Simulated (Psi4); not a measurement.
# triplet C3H5N: levels of theory compared

We compute a comparison of 4 runs (UB3LYP/cc-pVDZ, UBHLYP/cc-pVDZ, UCAM-B3LYP/cc-pVDZ, UPBE0/cc-pVDZ) of triplet C3H5N. 

Program for the calculation: Psi4 1.11.

2 further runs of the same task are left out: 1 that didn't finish, 1 set aside as unsound or not needed.

### 1 Starting point

C3H5N: 9 atoms, total charge 0, spin state triplet. As SMILES of the parent species, `[C-]#[N+]CC`. Geometry: relaxed at PBE0-D4/def2-TZVP. That shape belongs to the parent species and isn't relaxed for this state.

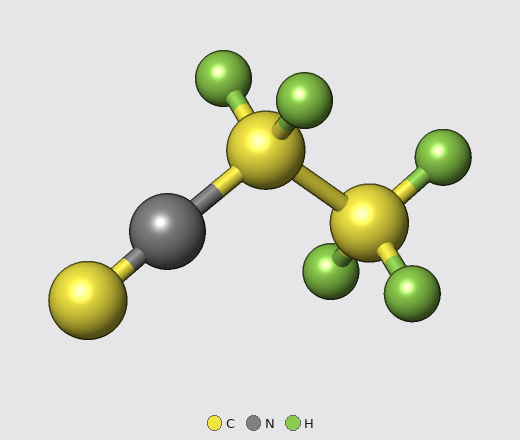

The structure, seen from a chosen angle (carbon yellow, nitrogen grey, hydrogen green).

### 2 A single-point energy at UB3LYP/cc-pVDZ (run 1)

run.py

```python
import numpy as np
from ase.calculators.psi4 import Psi4
from ase import Atoms

mol = Atoms(['C', 'N', 'C', 'C', 'H', 'H', 'H', 'H', 'H'], positions=[
    [1.232650, 0.046730, -2.266050],
    [0.858980, 0.253530, -1.182610],
    [0.382160, 0.480090, 0.131970],
    [-0.724640, -0.489270, 0.504440],
    [1.227830, 0.386240, 0.818170],
    [0.029280, 1.513070, 0.189220],
    [-0.368360, -1.519080, 0.457970],
    [-1.572560, -0.386940, -0.173920],
    [-1.065320, -0.284360, 1.520790],
])
calc = Psi4(atoms=mol, method='b3lyp', basis='cc-pVDZ', memory='2200MB', num_threads=1, charge=0, multiplicity=3, label='c3h5n', reference='uks')
calc.psi4.set_options({'puream': True, 'e_convergence': 1e-09, 'd_convergence': 1e-08, 'scf_type': 'pk', 'dft_radial_points': 99, 'dft_spherical_points': 590, 'maxiter': 100})
mol.calc = calc

print(f'energy: {mol.get_potential_energy():.6f} eV')
```

Launch:

```console
$ python run.py
```

c3h5n.dat:

```text
[...]
  Running in c1 symmetry.
[...]
  Nuclear repulsion =  105.715644660212362
[...]
  Multiplicity = 3
[...]
  Nalpha       = 16
  Nbeta        = 14
[...]
    Number of basis functions: 81
[...]
   @UKS iter   1:  -171.48773324855128   -9.23496e-02   9.81832e-03 DIIS/ADIIS
[...]
   @UKS iter  18:  -171.81824211090213   -8.04334e-12   9.89658e-09 DIIS
[...]
   @S^2 Observed:                2.012673877E+00
[...]
    Orbital Energies [Eh]
    ---------------------
    Alpha Occupied:
       1A    -14.340978     2A    -10.254189     3A    -10.245301
       4A    -10.182133     5A     -0.948912     6A     -0.791433
       7A     -0.671774     8A     -0.538253     9A     -0.480734
      10A     -0.441918    11A     -0.420859    12A     -0.385738
      13A     -0.383098    14A     -0.348149    15A     -0.332015
      16A     -0.078513
    Alpha Virtual:
      17A      0.004197    18A      0.062779    19A      0.104528
      20A      0.113698    21A      0.132045    22A      0.158247
      23A      0.188893    24A      0.219983    25A      0.294305
[...]
  @UKS Final Energy:  -171.81824211090213
   => Energetics <=
    Nuclear Repulsion Energy =            105.7156446602123623
    One-Electron Energy =                -439.4969156892511251
    Two-Electron Energy =                 182.2133771240150679
    DFT Exchange-Correlation Energy =     -20.2503482058784492
    Empirical Dispersion Energy =           0.0000000000000000
    VV10 Nonlocal Energy =                  0.0000000000000000
    Total Energy =                       -171.8182421109021334
[...]
 Multipole Moments:
 ------------------------------------------------------------------------------------
     Multipole            Electronic (a.u.)      Nuclear  (a.u.)        Total (a.u.)
 ------------------------------------------------------------------------------------
 L = 1.  Multiply by 2.5417464519 to convert [e a0] to [Debye]
 Dipole X            :          3.2589124           -3.4250241           -0.1661117
 Dipole Y            :          0.6721010           -0.5891335            0.0829675
 Dipole Z            :         -5.0069606            5.4722932            0.4653326
 Magnitude           :                                                    0.5010102
[...]
```

On the terminal:

```text
energy: -4675.412512 eV
```

It took 55 s on 1 thread of AMD EPYC 7R43 (Zen 3), shared host; peak memory 1.5 GiB.

### 3 Energy and gradient at UBHLYP/cc-pVDZ (run 2)

run.py

```python
import psi4

psi4.set_memory('2200 MB')
psi4.set_num_threads(1)
psi4.core.set_output_file('output.dat', False)

mol = psi4.geometry("""
0 3
C      1.232650     0.046730    -2.266050
N      0.858980     0.253530    -1.182610
C      0.382160     0.480090     0.131970
C     -0.724640    -0.489270     0.504440
H      1.227830     0.386240     0.818170
H      0.029280     1.513070     0.189220
H     -0.368360    -1.519080     0.457970
H     -1.572560    -0.386940    -0.173920
H     -1.065320    -0.284360     1.520790
symmetry c1
""")

psi4.set_options({
    'basis': 'cc-pVDZ',
    'reference': 'uks',
    'puream': True,
    'e_convergence': 1e-09,
    'd_convergence': 1e-08,
    'scf_type': 'pk',
    'dft_radial_points': 99,
    'dft_spherical_points': 590,
    'maxiter': 100,
})

result, w = psi4.gradient("BHHLYP", molecule=mol, return_wfn=True)
psi4.oeprop(w, "MAYER_INDICES", "DIPOLE", "WIBERG_LOWDIN_INDICES")
print('gradient / Eh bohr^-1')
print(result.np.round(6))
print(f'energy = {w.energy():.10f} Eh')
```

Launch:

```console
$ python run.py
```

output.dat:

```text
[...]
  Running in c1 symmetry.
[...]
  Nuclear repulsion =  105.715644660212362
[...]
  Multiplicity = 3
[...]
  Nalpha       = 16
  Nbeta        = 14
[...]
    Number of basis functions: 81
[...]
   @UKS iter   1:  -171.51999737940761   -3.40085e-01   7.45678e-03 ADIIS/DIIS
[...]
   @UKS iter  17:  -171.71305624054264   -7.75913e-12   8.43276e-09 DIIS
[...]
   @S^2 Observed:                2.018831045E+00
[...]
  @UKS Final Energy:  -171.71305624054264
   => Energetics <=
    Nuclear Repulsion Energy =            105.7156446602123623
    One-Electron Energy =                -439.4595785497819520
    Two-Electron Energy =                 174.9909369658948890
    DFT Exchange-Correlation Energy =     -12.9600593168679463
    Empirical Dispersion Energy =           0.0000000000000000
    VV10 Nonlocal Energy =                  0.0000000000000000
    Total Energy =                       -171.7130562405426417
[...]
  -Total Gradient:
     Atom            X                  Y                   Z
    ------   -----------------  -----------------  -----------------
       1       -0.034624392029     0.020611849019     0.102975771453
       2        0.032453850956    -0.026492585888    -0.109361979961
       3       -0.001400688834     0.007990781883     0.016979587933
       4        0.001679465947    -0.001381140105    -0.005665258585
       5       -0.001217680332    -0.000315586968    -0.001961964968
       6        0.000587428075    -0.002010418676    -0.001013781614
       7       -0.000649740756     0.001205041221     0.000191642736
       8        0.000906282020    -0.000259008901     0.001008261626
       9        0.002266218988     0.000651933568    -0.003152105839
[...]
 Multipole Moments:
 ------------------------------------------------------------------------------------
     Multipole            Electronic (a.u.)      Nuclear  (a.u.)        Total (a.u.)
 ------------------------------------------------------------------------------------
 L = 1.  Multiply by 2.5417464519 to convert [e a0] to [Debye]
 Dipole X            :          3.2479491           -3.4250241           -0.1770750
 Dipole Y            :          0.6695846           -0.5891335            0.0804512
 Dipole Z            :         -4.9906844            5.4722932            0.4816088
 Magnitude           :                                                    0.5193987
[...]
```

The script printed:

```text
gradient / Eh bohr^-1
[[-0.034624  0.020612  0.102976]
 [ 0.032454 -0.026493 -0.109362]
 [-0.001401  0.007991  0.01698 ]
 [ 0.001679 -0.001381 -0.005665]
 [-0.001218 -0.000316 -0.001962]
 [ 0.000587 -0.00201  -0.001014]
 [-0.00065   0.001205  0.000192]
 [ 0.000906 -0.000259  0.001008]
 [ 0.002266  0.000652 -0.003152]]
energy = -171.7130562405 Eh
```

Wall time 56 s (1 thread of AMD EPYC 7R43 (Zen 3), shared host); peak memory 1.4 GiB.

Run 3 isn't shown in full; the table further down has it.

### 4 Energy and gradient at UPBE0/cc-pVDZ (run 4)

input.in

```
memory 2200 mb

molecule {
  0 3
  C      1.232650     0.046730    -2.266050
  N      0.858980     0.253530    -1.182610
  C      0.382160     0.480090     0.131970
  C     -0.724640    -0.489270     0.504440
  H      1.227830     0.386240     0.818170
  H      0.029280     1.513070     0.189220
  H     -0.368360    -1.519080     0.457970
  H     -1.572560    -0.386940    -0.173920
  H     -1.065320    -0.284360     1.520790
  symmetry c1
  no_reorient
  no_com
}

set {
  reference            uks
  puream               true
  e_convergence        1e-09
  d_convergence        1e-08
  scf_type             pk
  dft_radial_points    99
  dft_spherical_points 590
  maxiter              100
}

energy_value, wavefunction = gradient('pbe0/cc-pVDZ', return_wfn=True)
oeprop(wavefunction, 'DIPOLE', 'QUADRUPOLE', 'MULLIKEN_CHARGES')
print_variables()
```

Launch:

```console
$ psi4 -i input.in -o input.out -n 1
```

input.out:

```text
[...]
  Running in c1 symmetry.
[...]
  Nuclear repulsion =  105.715644660212376
[...]
  Multiplicity = 3
[...]
  Nalpha       = 16
  Nbeta        = 14
[...]
    Number of basis functions: 81
[...]
   @UKS iter   1:  -171.34342756380957   -1.59530e-01   8.88364e-03 DIIS/ADIIS
[...]
   @UKS iter  17:  -171.61366461013219   -6.13909e-12   8.65343e-09 DIIS
[...]
   @S^2 Observed:                2.020311140E+00
[...]
  @UKS Final Energy:  -171.61366461013219
   => Energetics <=
    Nuclear Repulsion Energy =            105.7156446602123765
    One-Electron Energy =                -439.4780339861518428
    Two-Electron Energy =                 180.9905147285450937
    DFT Exchange-Correlation Energy =     -18.8417900127378282
    Empirical Dispersion Energy =           0.0000000000000000
    VV10 Nonlocal Energy =                  0.0000000000000000
    Total Energy =                       -171.6136646101321901
[...]
  -Total Gradient:
     Atom            X                  Y                   Z
    ------   -----------------  -----------------  -----------------
       1       -0.039705908456     0.023025668107     0.116995803211
       2        0.038086622760    -0.029498573870    -0.125495147909
       3       -0.001003418002     0.012471738478     0.024251502543
       4       -0.000301488630    -0.003080600118    -0.004935625046
       5       -0.005864148504    -0.000025980814    -0.005650356592
       6        0.002289993561    -0.007690092960    -0.001371281605
       7       -0.002122078676     0.005652653636     0.000273781099
       8        0.004630858289    -0.000697361602     0.003817365175
       9        0.003989985926    -0.000155913275    -0.007884040203
[...]
 Multipole Moments:
 ------------------------------------------------------------------------------------
     Multipole            Electronic (a.u.)      Nuclear  (a.u.)        Total (a.u.)
 ------------------------------------------------------------------------------------
 L = 1.  Multiply by 2.5417464519 to convert [e a0] to [Debye]
 Dipole X            :        -18.3221426           18.1503470           -0.1717956
 Dipole Y            :         -3.1467729            3.2294286            0.0826557
 Dipole Z            :         29.2822946          -28.8067583            0.4755363
 Magnitude           :                                                    0.5123285
 L = 2.  Multiply by 1.3450342976 to convert [e a0^2] to [Debye ang]
 Quadrupole XX       :       -103.0293711           84.1355143          -18.8938569
 Quadrupole XY       :        -26.0672308           25.3105450           -0.7566858
[...]
```

Wall time 67 s (1 thread of AMD EPYC 7R43 (Zen 3), shared host); peak memory 1.4 GiB.

### 5 Overview of the runs

```csv
run,level,task,energy (Eh),dipole moment (D),HOMO energy (eV),⟨S²⟩,wall time
1,UB3LYP/cc-pVDZ,energy,-171.818242,1.27,-2.14,2.013,55 s
2,UBHLYP/cc-pVDZ,gradient,-171.713056,1.32,-3.66,2.019,56 s
3,UCAM-B3LYP/cc-pVDZ,energy,-171.719007,1.35,-3.73,2.014,61 s
4,UPBE0/cc-pVDZ,gradient,-171.613665,1.30,-2.43,2.020,67 s
```

### 6 What came out

```
                                 quantity          value
                      run 4: total energy  -171.61366 Eh
                     run 4: dipole moment         1.30 D
run 4: HOMO energy (highest over α and β)       -2.43 eV
                              run 4: ⟨S²⟩          2.020
          run 4: largest force on an atom     6.912 eV/Å
```

What this shows: The dipole moment (its size) runs from 1.27 D (UB3LYP/cc-pVDZ) to 1.35 D (UCAM-B3LYP/cc-pVDZ). Totals of different functionals can't be ranked against each other. All runs together took 4 min, the longest 67 s.
